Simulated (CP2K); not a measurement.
# PBE/cc-pVTZ run of F2 (fluorine)

What is the vertical singlet–triplet gap of F2 (fluorine) at PBE/cc-pVTZ? 

Program for the calculation: CP2K 2026.2.

6 further runs of the same task are left out: 6 that didn't finish.

**1. The molecule**

The species is F2 (2 atoms), meant as a singlet with charge 0. As SMILES, `FF`. The shape is that of a PBE0-D4/def2-TZVP optimisation.

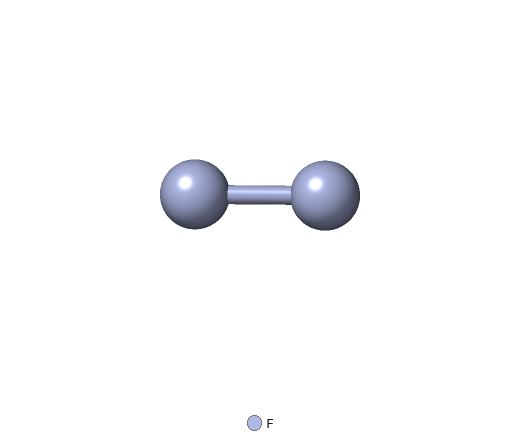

Viewed from a chosen angle; fluorine light blue.

**2. The energy at PBE/cc-pVTZ**

run.inp

```
&GLOBAL
    PROJECT run
    RUN_TYPE ENERGY
    PRINT_LEVEL MEDIUM
&END
&FORCE_EVAL
    METHOD Quickstep
    &DFT
        BASIS_SET_FILE_NAME ./cc_pvtz.basis
        POTENTIAL_FILE_NAME POTENTIAL
        &QS
            METHOD GAPW
            EPS_DEFAULT 1.0E-10
        &END
        ! real-space grids
        &MGRID
            CUTOFF 280
            REL_CUTOFF 50
            NGRIDS 4
        &END
        ! isolated system
        &POISSON
            PERIODIC NONE
            POISSON_SOLVER MULTIPOLE
        &END
        ! self-consistent field
        &SCF
            SCF_GUESS ATOMIC
            EPS_SCF 1.0E-07
            MAX_SCF 80
            ADDED_MOS 3
            &DIAGONALIZATION
                ALGORITHM STANDARD
            &END
            &MIXING
                METHOD BROYDEN_MIXING
                ALPHA 0.4
                NBUFFER 8
            &END
        &END
        &XC
            &XC_FUNCTIONAL
                &GGA_X_PBE
                &END
                &GGA_C_PBE
                &END
            &END
        &END
        ! extra output
        &PRINT
            &MOMENTS
                PERIODIC F
                REFERENCE COM
                MAX_MOMENT 1
            &END
            &MO ON
                ENERGIES T
                OCCUPATION_NUMBERS T
                NDIGITS 6
                &EACH
                    QS_SCF 0
                &END
                ADD_LAST NUMERIC
            &END
            &LOWDIN ON
            &END
            &HIRSHFELD OFF
            &END
            &MO_MOLDEN ON
                NDIGITS 8
            &END
        &END
    &END
    &SUBSYS
        ! box in angstrom
        &CELL
            ABC 8.2 7.4 7.6
            PERIODIC NONE
        &END
        &COORD
            F     -0.583900     0.212400    -0.295000
            F      0.583900    -0.212400     0.295000
        &END
        &TOPOLOGY
            &CENTER_COORDINATES
            &END
        &END
        &KIND F
            BASIS_SET cc-pVTZ
            POTENTIAL ALL
            LEBEDEV_GRID 194
            RADIAL_GRID 100
        &END
    &END
&END
```

Run with:

```console
$ OMP_NUM_THREADS=1 cp2k.psmp run.inp > run.out
```

Standard output, cut to the lines that bear on the results:

```text
CP2K| version string:                                       CP2K version 2026.2
[...]
 GLOBAL| Method name                                                        CP2K
[...]
 GLOBAL| Run type                                                         ENERGY
[...]
 DFT| Spin restricted Kohn-Sham (RKS) calculation                            RKS
 DFT| Multiplicity                                                             1
[...]
 DFT| Charge                                                                   0
[...]
 FUNCTIONAL| GGA_X_PBE:
[...]
 FUNCTIONAL| GGA_C_PBE:
[...]
 QS| Method:                                                                GAPW
[...]
 QS| Density cutoff [a.u.]:                                                140.0
[...]
 QS| Relative density cutoff [a.u.]:                                        25.0
[...]
                             - Atoms:                                          2
[...]
                             - Spherical basis functions:                     60
[...]
 Number of electrons:                                                         18
[...]
     1 NoMix/Diag. 0.40E+00    0.4     0.76141459      -199.5651298374 -2.00E+02
[...]
    16 Broy./Diag. 0.40E+00    0.5     0.00000006      -199.4081507586  2.58E-06
  *** SCF run converged in    16 steps ***
[...]
  Overlap energy of the core charge distribution:               0.00000000000000
  Self energy of the core charge distribution:               -209.12677936959636
  Core Hamiltonian energy:                                     -9.60341844282730
  Hartree energy:                                              28.50164831070629
  Exchange-correlation energy:                                 -8.77023031001052
[...]
                     Mulliken Population Analysis
 #  Atom  Element  Kind  Atomic population                           Net charge
       1     F        1          9.000000                              0.000000
       2     F        1          9.000000                             -0.000000
 # Total charge                             18.000000                 -0.000000
[...]
  Dipole moment [Debye]
    X= -0.1454606E-07 Y=  0.5290227E-08 Z= -0.7348433E-08  Total=      0.0000000
 ENERGY| Total FORCE_EVAL ( QS ) energy [hartree]           -199.408150758584213
[...]
```

Run time: 9 s. Hardware: 1 thread of Arm Neoverse V1, shared host; peak memory 0.51 GiB.

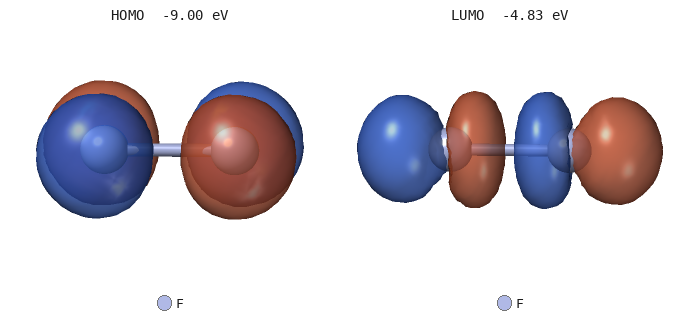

Frontier orbitals of this run, surfaces at ±0.2 Å^-3/2.

**3. The triplet**

run.inp

```
&GLOBAL
 PROJECT_NAME run
 RUN_TYPE ENERGY
 PRINT_LEVEL MEDIUM
&END GLOBAL
&FORCE_EVAL
 METHOD QUICKSTEP
 &DFT
  BASIS_SET_FILE_NAME ./cc_pvtz.basis
  POTENTIAL_FILE_NAME POTENTIAL
  CHARGE 0
  MULTIPLICITY 3
  UNRESTRICTED_KOHN_SHAM T
  &QS
   METHOD GAPW
   EPS_DEFAULT 1.0E-10
  &END QS
  &MGRID
   CUTOFF 280
   REL_CUTOFF 50
   NGRIDS 4
  &END MGRID
  &POISSON
   PERIODIC NONE
   POISSON_SOLVER MULTIPOLE
  &END POISSON
  &SCF
   SCF_GUESS ATOMIC
   EPS_SCF 1.0E-06
   MAX_SCF 30
   &OT ON
    MINIMIZER DIIS
    PRECONDITIONER FULL_SINGLE_INVERSE
   &END OT
   &OUTER_SCF
    EPS_SCF 1.0E-06
    MAX_SCF 5
   &END OUTER_SCF
  &END SCF
  &XC
   &XC_FUNCTIONAL
    &GGA_X_PBE
    &END GGA_X_PBE
    &GGA_C_PBE
    &END GGA_C_PBE
   &END XC_FUNCTIONAL
  &END XC
  &PRINT
   &MOMENTS
    PERIODIC F
    REFERENCE COM
    MAX_MOMENT 1
   &END MOMENTS
   &MO_CUBES
    NLUMO 3
    NHOMO -1
    WRITE_CUBE F
   &END MO_CUBES
   &LOWDIN ON
   &END LOWDIN
   &HIRSHFELD OFF
   &END HIRSHFELD
  &END PRINT
 &END DFT
 &SUBSYS
  &CELL
   ABC [angstrom] 8.2 7.4 7.6
   PERIODIC NONE
  &END CELL
  &COORD
   UNIT bohr
   F     -1.1034111     0.4013778    -0.5574692
   F      1.1034111    -0.4013778     0.5574692
  &END COORD
  &TOPOLOGY
   &CENTER_COORDINATES
   &END CENTER_COORDINATES
  &END TOPOLOGY
  &KIND F
   BASIS_SET cc-pVTZ
   POTENTIAL ALL
   LEBEDEV_GRID 194
   RADIAL_GRID 100
  &END KIND
 &END SUBSYS
&END FORCE_EVAL
```

Run with:

```console
$ OMP_NUM_THREADS=1 cp2k.psmp run.inp > run.out
```

Standard output, cut to the lines that bear on the results:

```text
CP2K| version string:                                       CP2K version 2026.2
[...]
 GLOBAL| Method name                                                        CP2K
[...]
 GLOBAL| Run type                                                         ENERGY
[...]
 DFT| Spin unrestricted (spin-polarized) Kohn-Sham calculation               UKS
 DFT| Multiplicity                                                             3
[...]
 DFT| Charge                                                                   0
[...]
 FUNCTIONAL| GGA_X_PBE:
[...]
 FUNCTIONAL| GGA_C_PBE:
[...]
 QS| Method:                                                                GAPW
[...]
 QS| Density cutoff [a.u.]:                                                140.0
[...]
 QS| Relative density cutoff [a.u.]:                                        25.0
[...]
                             - Atoms:                                          2
[...]
                             - Spherical basis functions:                     60
[...]
 Number of electrons:                                                         10
[...]
     1 OT DIIS     0.80E-01    0.8     0.33029652      -194.0920576719 -1.94E+02
[...]
    25 OT DIIS     0.80E-01    0.8     0.00000094      -199.2814048149 -5.86E-11
  *** SCF run converged in    25 steps ***
[...]
  Overlap energy of the core charge distribution:               0.00000000000000
  Self energy of the core charge distribution:               -209.12677936959636
  Core Hamiltonian energy:                                     -9.15335784663972
  Hartree energy:                                              28.26800177522989
  Exchange-correlation energy:                                 -8.81787961321505
[...]
                     Mulliken Population Analysis
 #  Atom  Element  Kind  Atomic population (alpha,beta) Net charge  Spin moment
       1     F        1         5.000000     4.000001    -0.000001     0.999999
       2     F        1         5.000000     3.999999     0.000001     1.000001
 # Total charge and spin       10.000000     8.000000    -0.000000     2.000000
[...]
  Dipole moment [Debye]
    X=  0.1159511E-05 Y= -0.3287777E-05 Z=  0.1814070E-05  Total=      0.0000039
[...]
 HOMO - LUMO gap [eV] :    0.323540
 ENERGY| Total FORCE_EVAL ( QS ) energy [hartree]           -199.281404814919313
[...]
```

Run time: 97 s. Hardware: 1 thread of Arm Neoverse V1, shared host; peak memory 0.4 GiB.

**4. Outcome**

Level: PBE/cc-pVTZ.

| quantity | value |
| --- | --- |
| singlet: total energy | -199.40815 Eh |
| singlet: dipole moment | 0.00 D |
| singlet: HOMO energy | -9.00 eV |
| singlet: LUMO energy | -4.83 eV |
| singlet: HOMO–LUMO gap | 4.17 eV |
| triplet: total energy | -199.28140 Eh |
| triplet: dipole moment | 0.00 D |
| triplet: HOMO energy (highest over α and β) | -5.16 eV |
| triplet: ⟨S²⟩ | 2.003 |
| vertical energy of the triplet above the singlet | 3.449 eV |

**Reading.** At this shape the triplet lies 3.45 eV (333 kJ/mol) above the singlet.
